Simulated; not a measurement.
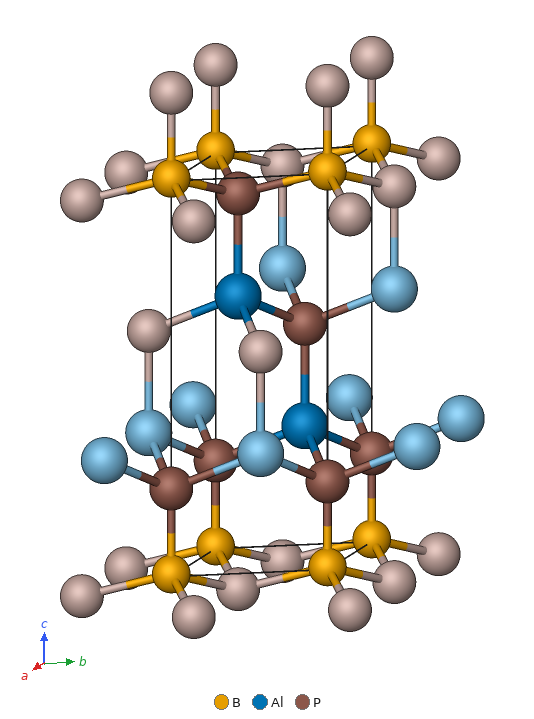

Ball-and-stick drawing of the structure, looking slightly off an axis. Lines trace the edges of the conventional unit cell. Atoms of adjacent cells appear where they bond to atoms in the box, in fainter colours.

Al2BP3, space group P3m1 (No. 156), a = 3.657 Å, b = 3.657 Å, c = 9.136 Å, α = 90.00°, β = 90.00°, γ = 120.00°. The initial geometry was a structure type filled with these elements by a generator (whether the compound takes this form wasn't checked). Earlier steps of the study, as a rule a relaxation of our own, may have changed the cell and positions, so they can lie some per cent off the listed ones. It was run through an electronic-structure code as a DFT input.

This one geometry was computed with an electronic-structure code (DFT, plane waves, PAW) at four levels of theory: HSE06, PBE, r2SCAN and PBE0. It was relaxed beforehand with r2SCAN.

Which level gives the highest pressure at this volume, and what does that say about its equilibrium volume?

Answer. Highest: PBE (1.2 GPa), which points to the largest equilibrium volume. Lowest, with the smallest volume: HSE06 (-0.6 GPa) and PBE0 (-0.7 GPa). Levels within 0.5 GPa of each other can't be told apart.

How does the band gap change with the level of theory?

Answer. PBE: a gap of 1.07 eV, indirect; r2SCAN: a gap of 1.36 eV, indirect; HSE06: a gap of 1.74 eV, indirect; PBE0: a gap of 2.42 eV, indirect.

Collect the results in a table.

Answer.
| level | cutoff (eV) | k-mesh of the run's cell | gap (eV) | pressure (GPa) |
| --- | --- | --- | --- | --- |
| HSE06 | 420 | 6×6×2 | 1.74 | -0.6 |
| PBE | 420 | 12×12×4 | 1.07 | 1.2 |
| r2SCAN | 500 | 12×12×4 | 1.36 | 0.0 |
| PBE0 | 420 | 6×6×2 | 2.42 | -0.7 |

Gaps are taken on the k-mesh, the band path or extra points of each run.

Wall time of the runs with 6 atoms in the input: PBE band structure, 5 s; r2SCAN single point, 8.4 s; PBE0 single point, 68 s; HSE06 single point, 75 s. They ran on 4 threads of AMD EPYC 7R43 (Zen 3). Launch command: `dft run input.yaml --threads 4 --pin off --max-ram 6451MiB --backend cpu --events-out ev --progress --plain --runs-dir out`. Each time covers all that its run computed. The hosts were shared, and the program was a development build.
